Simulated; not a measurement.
**Molecular dynamics of C₂H₆GeO₂ (part 1 of 4)**

System: C₂H₆GeO₂.
Method: RKS PBE/def2-SVP.

It belongs to a series of runs on one base structure; here: dynamics from the highest image of the converged band.

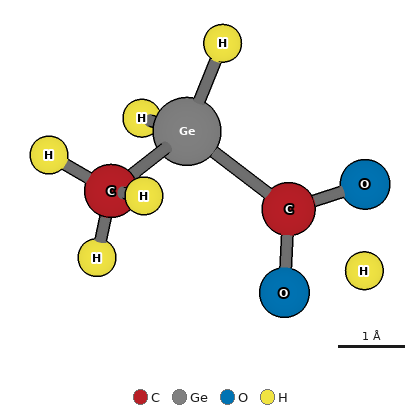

**Figure 1.** The structure as given in the input (ball-and-stick view, seen at a tilt). Sticks mark near contacts. Bond lengths as drawn: C–Ge 1.96 to 1.99 Å, C–H 1.11 Å, C–O 1.28 Å and Ge–H 1.55 Å.

The input
```yaml
crystal:
  periodic: [false, false, false]
  atoms:
    - { symbol: C, position_ang: [-1.093256, 0.239872, 1.353943] }
    - { symbol: Ge, position_ang: [0.678488, -0.158984, 0.621404] }
    - { symbol: C, position_ang: [0.527512, -0.150073, -1.366899] }
    - { symbol: O, position_ang: [1.26109, -0.81374, -2.180202] }
    - { symbol: O, position_ang: [-0.329089, 0.565049, -2.001869] }
    - { symbol: H, position_ang: [-1.484697, 1.159678, 0.878543] }
    - { symbol: H, position_ang: [-1.789712, -0.593493, 1.14022] }
    - { symbol: H, position_ang: [-1.038602, 0.389778, 2.449438] }
    - { symbol: H, position_ang: [1.221329, -1.543881, 1.048083] }
    - { symbol: H, position_ang: [1.712868, 0.943584, 0.963972] }
    - { symbol: H, position_ang: [0.399269, -0.094889, -2.885933] }
basis:
  gaussian: { orbitals: def2-SVP }
hamiltonian:
  xc: pbe
md:
  timestep: 0.5
  n_steps: 200
  ensemble: nve
  temperature: 300.0
  initial_velocities: maxwell_boltzmann
  seed: 8100
```

Run as:
```bash
dft run input.yaml --threads 2 --pin off --max-ram 3072MiB --backend cpu --events-out ev --progress --plain --runs-dir out
```

The program's output
```
Engine: dft, x86_64-unknown-linux-gnu
Functional definition: PBE
  parameter kappa = 0.804
  parameter beta = 0.06672455060314922
  exchange = pbe_x(kappa = kappa, mu = beta*pi^2/3)
  correlation = pbe_c(beta = beta)
1301 factors; their error is unknown
mean field evaluation 1: about -62744.9821 eV, gradient 7.3e1 eV
mean field evaluation 2: about -62724.8157 eV, gradient 1.2e2 eV
mean field evaluation 4: about -62755.5485 eV, gradient 1.1e1 eV
mean field evaluation 8: about -62755.7809 eV, gradient 3.4e-1 eV
mean field evaluation 16: about -62755.7093 eV, gradient 1.1e-3 eV
mean field -62755.70927855 eV, -2306.2297786391 hartree, gradient 5.2e-5 eV, S^2 0.000000; 0 other end points of the search recorded, 0 dependent functions left out
the calculation of the forces begins
reference -62755.70931385 eV, -2306.2297799363 hartree; 33, 33 occupied and 85, 85 virtual orbitals, 1301 factors
md step     0: t =     0.00 fs  T =   300.0 K  F+E_penalty+E_count = -62755.70927855 eV  E_kin = 0.349002 eV  conserved = -62755.36027655 eV  (28 SCF iters)
these checks for a lower state are left out or cut short: starts, cluster_reference, orbital_swaps, neighbouring_geometries, increment
1301 factors; their error is unknown
mean field -62755.70208205 eV, -2306.2295141726 hartree, gradient 2.0e-5 eV, S^2 0.000000; 0 other end points of the search recorded, 0 dependent functions left out
the calculation of the forces begins
reference -62755.70211735 eV, -2306.2295154699 hartree; 33, 33 occupied and 85, 85 virtual orbitals, 1301 factors
md step     1: t =     0.50 fs  T =   293.9 K  F+E_penalty+E_count = -62755.70208205 eV  E_kin = 0.341889 eV  conserved = -62755.36019260 eV  (30 SCF iters)
[... from here on the SCF iterations and repeated set-up lines of each step are left out, up to the last step ...]
md step     2: t =     1.00 fs  T =   276.8 K  F+E_penalty+E_count = -62755.68190319 eV  E_kin = 0.321998 eV  conserved = -62755.35990565 eV  (30 SCF iters)
md step     3: t =     1.50 fs  T =   252.6 K  F+E_penalty+E_count = -62755.65330401 eV  E_kin = 0.293813 eV  conserved = -62755.35949054 eV  (31 SCF iters)
md step     4: t =     2.00 fs  T =   226.7 K  F+E_penalty+E_count = -62755.62278059 eV  E_kin = 0.263696 eV  conserved = -62755.35908411 eV  (31 SCF iters)
md step     5: t =     2.50 fs  T =   204.4 K  F+E_penalty+E_count = -62755.59665549 eV  E_kin = 0.237827 eV  conserved = -62755.35882844 eV  (31 SCF iters)
md step     6: t =     3.00 fs  T =   189.2 K  F+E_penalty+E_count = -62755.57892044 eV  E_kin = 0.220122 eV  conserved = -62755.35879814 eV  (30 SCF iters)
md step     7: t =     3.50 fs  T =   181.5 K  F+E_penalty+E_count = -62755.57010156 eV  E_kin = 0.211140 eV  conserved = -62755.35896126 eV  (31 SCF iters)
md step     8: t =     4.00 fs  T =   179.2 K  F+E_penalty+E_count = -62755.56772504 eV  E_kin = 0.208522 eV  conserved = -62755.35920301 eV  (31 SCF iters)
md step     9: t =     4.50 fs  T =   179.4 K  F+E_penalty+E_count = -62755.56804224 eV  E_kin = 0.208649 eV  conserved = -62755.35939276 eV  (30 SCF iters)
md step    10: t =     5.00 fs  T =   179.3 K  F+E_penalty+E_count = -62755.56803066 eV  E_kin = 0.208586 eV  conserved = -62755.35944475 eV  (31 SCF iters)
md step    11: t =     5.50 fs  T =   178.3 K  F+E_penalty+E_count = -62755.56675125 eV  E_kin = 0.207409 eV  conserved = -62755.35934218 eV  (31 SCF iters)
md step    12: t =     6.00 fs  T =   177.6 K  F+E_penalty+E_count = -62755.56568394 eV  E_kin = 0.206565 eV  conserved = -62755.35911920 eV  (31 SCF iters)
md step    13: t =     6.50 fs  T =   180.0 K  F+E_penalty+E_count = -62755.56823193 eV  E_kin = 0.209392 eV  conserved = -62755.35883989 eV  (31 SCF iters)
md step    14: t =     7.00 fs  T =   189.3 K  F+E_penalty+E_count = -62755.57877822 eV  E_kin = 0.220209 eV  conserved = -62755.35856901 eV  (30 SCF iters)
md step    15: t =     7.50 fs  T =   209.1 K  F+E_penalty+E_count = -62755.60167328 eV  E_kin = 0.243308 eV  conserved = -62755.35836484 eV  (30 SCF iters)
md step    16: t =     8.00 fs  T =   242.4 K  F+E_penalty+E_count = -62755.64032017 eV  E_kin = 0.282038 eV  conserved = -62755.35828169 eV  (30 SCF iters)
md step    17: t =     8.50 fs  T =   290.5 K  F+E_penalty+E_count = -62755.69636209 eV  E_kin = 0.337987 eV  conserved = -62755.35837511 eV  (30 SCF iters)
md step    18: t =     9.00 fs  T =   352.6 K  F+E_penalty+E_count = -62755.76889889 eV  E_kin = 0.410191 eV  conserved = -62755.35870752 eV  (29 SCF iters)
md step    19: t =     9.50 fs  T =   425.0 K  F+E_penalty+E_count = -62755.85369785 eV  E_kin = 0.494369 eV  conserved = -62755.35932877 eV  (29 SCF iters)
md step    20: t =    10.00 fs  T =   500.7 K  F+E_penalty+E_count = -62755.94268019 eV  E_kin = 0.582463 eV  conserved = -62755.36021749 eV  (29 SCF iters)
md step    21: t =    10.50 fs  T =   570.3 K  F+E_penalty+E_count = -62756.02458023 eV  E_kin = 0.663423 eV  conserved = -62755.36115720 eV  (29 SCF iters)
md step    22: t =    11.00 fs  T =   624.7 K  F+E_penalty+E_count = -62756.08838535 eV  E_kin = 0.726735 eV  conserved = -62755.36164994 eV  (29 SCF iters)
md step    23: t =    11.50 fs  T =   661.2 K  F+E_penalty+E_count = -62756.13036824 eV  E_kin = 0.769237 eV  conserved = -62755.36113153 eV  (29 SCF iters)
md step    24: t =    12.00 fs  T =   688.9 K  F+E_penalty+E_count = -62756.16110228 eV  E_kin = 0.801420 eV  conserved = -62755.35968253 eV  (29 SCF iters)
md step    25: t =    12.50 fs  T =   725.7 K  F+E_penalty+E_count = -62756.20278362 eV  E_kin = 0.844244 eV  conserved = -62755.35853969 eV  (29 SCF iters)
md step    26: t =    13.00 fs  T =   784.3 K  F+E_penalty+E_count = -62756.27148061 eV  E_kin = 0.912415 eV  conserved = -62755.35906591 eV  (29 SCF iters)
md step    27: t =    13.50 fs  T =   858.0 K  F+E_penalty+E_count = -62756.35914125 eV  E_kin = 0.998136 eV  conserved = -62755.36100524 eV  (29 SCF iters)
md step    28: t =    14.00 fs  T =   923.9 K  F+E_penalty+E_count = -62756.43757699 eV  E_kin = 1.074793 eV  conserved = -62755.36278423 eV  (29 SCF iters)
md step    29: t =    14.50 fs  T =   960.1 K  F+E_penalty+E_count = -62756.48023030 eV  E_kin = 1.116879 eV  conserved = -62755.36335147 eV  (29 SCF iters)
md step    30: t =    15.00 fs  T =   958.3 K  F+E_penalty+E_count = -62756.47764985 eV  E_kin = 1.114841 eV  conserved = -62755.36280929 eV  (29 SCF iters)
md step    31: t =    15.50 fs  T =   924.3 K  F+E_penalty+E_count = -62756.43706220 eV  E_kin = 1.075320 eV  conserved = -62755.36174220 eV  (30 SCF iters)
md step    32: t =    16.00 fs  T =   871.4 K  F+E_penalty+E_count = -62756.37429474 eV  E_kin = 1.013684 eV  conserved = -62755.36061099 eV  (30 SCF iters)
md step    33: t =    16.50 fs  T =   814.2 K  F+E_penalty+E_count = -62756.30677423 eV  E_kin = 0.947140 eV  conserved = -62755.35963462 eV  (30 SCF iters)
md step    34: t =    17.00 fs  T =   765.9 K  F+E_penalty+E_count = -62756.24985881 eV  E_kin = 0.890965 eV  conserved = -62755.35889402 eV  (30 SCF iters)
md step    35: t =    17.50 fs  T =   736.5 K  F+E_penalty+E_count = -62756.21528946 eV  E_kin = 0.856857 eV  conserved = -62755.35843253 eV  (29 SCF iters)
md step    36: t =    18.00 fs  T =   732.4 K  F+E_penalty+E_count = -62756.21030024 eV  E_kin = 0.851990 eV  conserved = -62755.35831053 eV  (30 SCF iters)
md step    37: t =    18.50 fs  T =   754.7 K  F+E_penalty+E_count = -62756.23659649 eV  E_kin = 0.877981 eV  conserved = -62755.35861566 eV  (30 SCF iters)
md step    38: t =    19.00 fs  T =   799.1 K  F+E_penalty+E_count = -62756.28904908 eV  E_kin = 0.929609 eV  conserved = -62755.35944056 eV  (30 SCF iters)
md step    39: t =    19.50 fs  T =   854.2 K  F+E_penalty+E_count = -62756.35452923 eV  E_kin = 0.993729 eV  conserved = -62755.36080043 eV  (30 SCF iters)
md step    40: t =    20.00 fs  T =   902.4 K  F+E_penalty+E_count = -62756.41222703 eV  E_kin = 1.049770 eV  conserved = -62755.36245731 eV  (30 SCF iters)
md step    41: t =    20.50 fs  T =   923.6 K  F+E_penalty+E_count = -62756.43809828 eV  E_kin = 1.074407 eV  conserved = -62755.36369145 eV  (30 SCF iters)
md step    42: t =    21.00 fs  T =   905.2 K  F+E_penalty+E_count = -62756.41635994 eV  E_kin = 1.053000 eV  conserved = -62755.36336013 eV  (30 SCF iters)
md step    43: t =    21.50 fs  T =   855.2 K  F+E_penalty+E_count = -62756.35583825 eV  E_kin = 0.994936 eV  conserved = -62755.36090177 eV  (30 SCF iters)
md step    44: t =    22.00 fs  T =   806.1 K  F+E_penalty+E_count = -62756.29571164 eV  E_kin = 0.937806 eV  conserved = -62755.35790605 eV  (30 SCF iters)
md step    45: t =    22.50 fs  T =   793.6 K  F+E_penalty+E_count = -62756.28057240 eV  E_kin = 0.923218 eV  conserved = -62755.35735449 eV  (30 SCF iters)
md step    46: t =    23.00 fs  T =   824.2 K  F+E_penalty+E_count = -62756.31860640 eV  E_kin = 0.958787 eV  conserved = -62755.35981948 eV  (30 SCF iters)
md step    47: t =    23.50 fs  T =   869.0 K  F+E_penalty+E_count = -62756.37358621 eV  E_kin = 1.010948 eV  conserved = -62755.36263857 eV  (30 SCF iters)
md step    48: t =    24.00 fs  T =   892.1 K  F+E_penalty+E_count = -62756.40141141 eV  E_kin = 1.037810 eV  conserved = -62755.36360159 eV  (30 SCF iters)
md step    49: t =    24.50 fs  T =   877.1 K  F+E_penalty+E_count = -62756.38313484 eV  E_kin = 1.020310 eV  conserved = -62755.36282437 eV  (30 SCF iters)
md step    50: t =    25.00 fs  T =   829.3 K  F+E_penalty+E_count = -62756.32621756 eV  E_kin = 0.964773 eV  conserved = -62755.36144481 eV  (30 SCF iters)
md step    51: t =    25.50 fs  T =   764.0 K  F+E_penalty+E_count = -62756.24911893 eV  E_kin = 0.888844 eV  conserved = -62755.36027511 eV  (30 SCF iters)
md step    52: t =    26.00 fs  T =   695.6 K  F+E_penalty+E_count = -62756.16879108 eV  E_kin = 0.809238 eV  conserved = -62755.35955284 eV  (30 SCF iters)
md step    53: t =    26.50 fs  T =   633.6 K  F+E_penalty+E_count = -62756.09624063 eV  E_kin = 0.737046 eV  conserved = -62755.35919428 eV  (30 SCF iters)
md step    54: t =    27.00 fs  T =   582.9 K  F+E_penalty+E_count = -62756.03713929 eV  E_kin = 0.678085 eV  conserved = -62755.35905407 eV  (30 SCF iters)
md step    55: t =    27.50 fs  T =   545.5 K  F+E_penalty+E_count = -62755.99369419 eV  E_kin = 0.634636 eV  conserved = -62755.35905838 eV  (32 SCF iters)
md step    56: t =    28.00 fs  T =   521.3 K  F+E_penalty+E_count = -62755.96568176 eV  E_kin = 0.606450 eV  conserved = -62755.35923167 eV  (31 SCF iters)
md step    57: t =    28.50 fs  T =   507.6 K  F+E_penalty+E_count = -62755.95015045 eV  E_kin = 0.590489 eV  conserved = -62755.35966134 eV  (32 SCF iters)
md step    58: t =    29.00 fs  T =   498.5 K  F+E_penalty+E_count = -62755.94031391 eV  E_kin = 0.579900 eV  conserved = -62755.36041402 eV  (30 SCF iters)
md step    59: t =    29.50 fs  T =   484.4 K  F+E_penalty+E_count = -62755.92493371 eV  E_kin = 0.563537 eV  conserved = -62755.36139650 eV  (32 SCF iters)
md step    60: t =    30.00 fs  T =   454.0 K  F+E_penalty+E_count = -62755.89030388 eV  E_kin = 0.528123 eV  conserved = -62755.36218128 eV  (32 SCF iters)
md step    61: t =    30.50 fs  T =   399.9 K  F+E_penalty+E_count = -62755.82715973 eV  E_kin = 0.465167 eV  conserved = -62755.36199228 eV  (31 SCF iters)
md step    62: t =    31.00 fs  T =   328.0 K  F+E_penalty+E_count = -62755.74188758 eV  E_kin = 0.381611 eV  conserved = -62755.36027643 eV  (31 SCF iters)
md step    63: t =    31.50 fs  T =   262.3 K  F+E_penalty+E_count = -62755.66295649 eV  E_kin = 0.305132 eV  conserved = -62755.35782413 eV  (32 SCF iters)
md step    64: t =    32.00 fs  T =   232.8 K  F+E_penalty+E_count = -62755.62758886 eV  E_kin = 0.270787 eV  conserved = -62755.35680193 eV  (32 SCF iters)
md step    65: t =    32.50 fs  T =   251.3 K  F+E_penalty+E_count = -62755.65071760 eV  E_kin = 0.292332 eV  conserved = -62755.35838567 eV  (31 SCF iters)
md step    66: t =    33.00 fs  T =   299.0 K  F+E_penalty+E_count = -62755.70890782 eV  E_kin = 0.347807 eV  conserved = -62755.36110069 eV  (30 SCF iters)
md step    67: t =    33.50 fs  T =   342.2 K  F+E_penalty+E_count = -62755.76078278 eV  E_kin = 0.398037 eV  conserved = -62755.36274556 eV  (30 SCF iters)
md step    68: t =    34.00 fs  T =   357.8 K  F+E_penalty+E_count = -62755.77886961 eV  E_kin = 0.416234 eV  conserved = -62755.36263546 eV  (31 SCF iters)
md step    69: t =    34.50 fs  T =   343.9 K  F+E_penalty+E_count = -62755.76151530 eV  E_kin = 0.400100 eV  conserved = -62755.36141578 eV  (31 SCF iters)
md step    70: t =    35.00 fs  T =   313.7 K  F+E_penalty+E_count = -62755.72492125 eV  E_kin = 0.364964 eV  conserved = -62755.35995752 eV  (30 SCF iters)
md step    71: t =    35.50 fs  T =   285.0 K  F+E_penalty+E_count = -62755.69032172 eV  E_kin = 0.331510 eV  conserved = -62755.35881158 eV  (31 SCF iters)
md step    72: t =    36.00 fs  T =   272.5 K  F+E_penalty+E_count = -62755.67513608 eV  E_kin = 0.316956 eV  conserved = -62755.35818051 eV  (31 SCF iters)
md step    73: t =    36.50 fs  T =   284.7 K  F+E_penalty+E_count = -62755.68929151 eV  E_kin = 0.331249 eV  conserved = -62755.35804213 eV  (30 SCF iters)
md step    74: t =    37.00 fs  T =   324.0 K  F+E_penalty+E_count = -62755.73514133 eV  E_kin = 0.376866 eV  conserved = -62755.35827515 eV  (31 SCF iters)
md step    75: t =    37.50 fs  T =   387.1 K  F+E_penalty+E_count = -62755.80909452 eV  E_kin = 0.450332 eV  conserved = -62755.35876244 eV  (31 SCF iters)
md step    76: t =    38.00 fs  T =   467.5 K  F+E_penalty+E_count = -62755.90336203 eV  E_kin = 0.543905 eV  conserved = -62755.35945693 eV  (31 SCF iters)
md step    77: t =    38.50 fs  T =   555.7 K  F+E_penalty+E_count = -62756.00684040 eV  E_kin = 0.646462 eV  conserved = -62755.36037889 eV  (31 SCF iters)
md step    78: t =    39.00 fs  T =   639.3 K  F+E_penalty+E_count = -62756.10519038 eV  E_kin = 0.743669 eV  conserved = -62755.36152176 eV  (31 SCF iters)
md step    79: t =    39.50 fs  T =   703.9 K  F+E_penalty+E_count = -62756.18154760 eV  E_kin = 0.818882 eV  conserved = -62755.36266537 eV  (31 SCF iters)
md step    80: t =    40.00 fs  T =   737.0 K  F+E_penalty+E_count = -62756.22059515 eV  E_kin = 0.857414 eV  conserved = -62755.36318117 eV  (30 SCF iters)
md step    81: t =    40.50 fs  T =   735.9 K  F+E_penalty+E_count = -62756.21830125 eV  E_kin = 0.856105 eV  conserved = -62755.36219663 eV  (31 SCF iters)
md step    82: t =    41.00 fs  T =   717.1 K  F+E_penalty+E_count = -62756.19376984 eV  E_kin = 0.834173 eV  conserved = -62755.35959688 eV  (30 SCF iters)
md step    83: t =    41.50 fs  T =   714.5 K  F+E_penalty+E_count = -62756.18840958 eV  E_kin = 0.831252 eV  conserved = -62755.35715722 eV  (30 SCF iters)
md step    84: t =    42.00 fs  T =   757.6 K  F+E_penalty+E_count = -62756.23873255 eV  E_kin = 0.881382 eV  conserved = -62755.35735013 eV  (31 SCF iters)
md step    85: t =    42.50 fs  T =   843.8 K  F+E_penalty+E_count = -62756.34177895 eV  E_kin = 0.981601 eV  conserved = -62755.36017799 eV  (31 SCF iters)
md step    86: t =    43.00 fs  T =   938.7 K  F+E_penalty+E_count = -62756.45520244 eV  E_kin = 1.092080 eV  conserved = -62755.36312226 eV  (30 SCF iters)
md step    87: t =    43.50 fs  T =  1004.3 K  F+E_penalty+E_count = -62756.53263205 eV  E_kin = 1.168323 eV  conserved = -62755.36430856 eV  (30 SCF iters)
md step    88: t =    44.00 fs  T =  1021.6 K  F+E_penalty+E_count = -62756.55230158 eV  E_kin = 1.188512 eV  conserved = -62755.36378958 eV  (29 SCF iters)
md step    89: t =    44.50 fs  T =   994.0 K  F+E_penalty+E_count = -62756.51882073 eV  E_kin = 1.156385 eV  conserved = -62755.36243621 eV  (30 SCF iters)
md step    90: t =    45.00 fs  T =   937.2 K  F+E_penalty+E_count = -62756.45127482 eV  E_kin = 1.090338 eV  conserved = -62755.36093731 eV  (30 SCF iters)
md step    91: t =    45.50 fs  T =   870.6 K  F+E_penalty+E_count = -62756.37246461 eV  E_kin = 1.012836 eV  conserved = -62755.35962863 eV  (30 SCF iters)
md step    92: t =    46.00 fs  T =   811.7 K  F+E_penalty+E_count = -62756.30298489 eV  E_kin = 0.944320 eV  conserved = -62755.35866507 eV  (30 SCF iters)
md step    93: t =    46.50 fs  T =   773.7 K  F+E_penalty+E_count = -62756.25822029 eV  E_kin = 0.900067 eV  conserved = -62755.35815363 eV  (30 SCF iters)
md step    94: t =    47.00 fs  T =   763.5 K  F+E_penalty+E_count = -62756.24635338 eV  E_kin = 0.888167 eV  conserved = -62755.35818595 eV  (30 SCF iters)
md step    95: t =    47.50 fs  T =   780.6 K  F+E_penalty+E_count = -62756.26688573 eV  E_kin = 0.908077 eV  conserved = -62755.35880843 eV  (30 SCF iters)
md step    96: t =    48.00 fs  T =   816.6 K  F+E_penalty+E_count = -62756.31003118 eV  E_kin = 0.950039 eV  conserved = -62755.35999230 eV  (30 SCF iters)
md step    97: t =    48.50 fs  T =   856.1 K  F+E_penalty+E_count = -62756.35751176 eV  E_kin = 0.995940 eV  conserved = -62755.36157221 eV  (30 SCF iters)
md step    98: t =    49.00 fs  T =   879.1 K  F+E_penalty+E_count = -62756.38574372 eV  E_kin = 1.022636 eV  conserved = -62755.36310740 eV  (30 SCF iters)
md step    99: t =    49.50 fs  T =   867.9 K  F+E_penalty+E_count = -62756.37336564 eV  E_kin = 1.009630 eV  conserved = -62755.36373578 eV  (29 SCF iters)
md step   100: t =    50.00 fs  T =   818.3 K  F+E_penalty+E_count = -62756.31447070 eV  E_kin = 0.951999 eV  conserved = -62755.36247203 eV  (30 SCF iters)
md step   101: t =    50.50 fs  T =   749.9 K  F+E_penalty+E_count = -62756.23184923 eV  E_kin = 0.872405 eV  conserved = -62755.35944412 eV  (30 SCF iters)
md step   102: t =    51.00 fs  T =   700.9 K  F+E_penalty+E_count = -62756.17239128 eV  E_kin = 0.815436 eV  conserved = -62755.35695552 eV  (30 SCF iters)
md step   103: t =    51.50 fs  T =   700.9 K  F+E_penalty+E_count = -62756.17287194 eV  E_kin = 0.815336 eV  conserved = -62755.35753607 eV  (30 SCF iters)
md step   104: t =    52.00 fs  T =   743.1 K  F+E_penalty+E_count = -62756.22504405 eV  E_kin = 0.864492 eV  conserved = -62755.36055172 eV  (30 SCF iters)
md step   105: t =    52.50 fs  T =   791.7 K  F+E_penalty+E_count = -62756.28420272 eV  E_kin = 0.921056 eV  conserved = -62755.36314715 eV  (30 SCF iters)
md step   106: t =    53.00 fs  T =   812.6 K  F+E_penalty+E_count = -62756.30908636 eV  E_kin = 0.945284 eV  conserved = -62755.36380198 eV  (30 SCF iters)
md step   107: t =    53.50 fs  T =   793.2 K  F+E_penalty+E_count = -62756.28570333 eV  E_kin = 0.922709 eV  conserved = -62755.36299399 eV  (30 SCF iters)
```

Cost: the PBE/def2-SVP dynamics run behind this (11 atoms in its input) took 5.5 min of wall time on 2 threads of Intel Xeon at 2.6 GHz (Ice Lake), with a peak memory of 0.18 GiB. The host was shared, so the time is rough. The program was a development build.
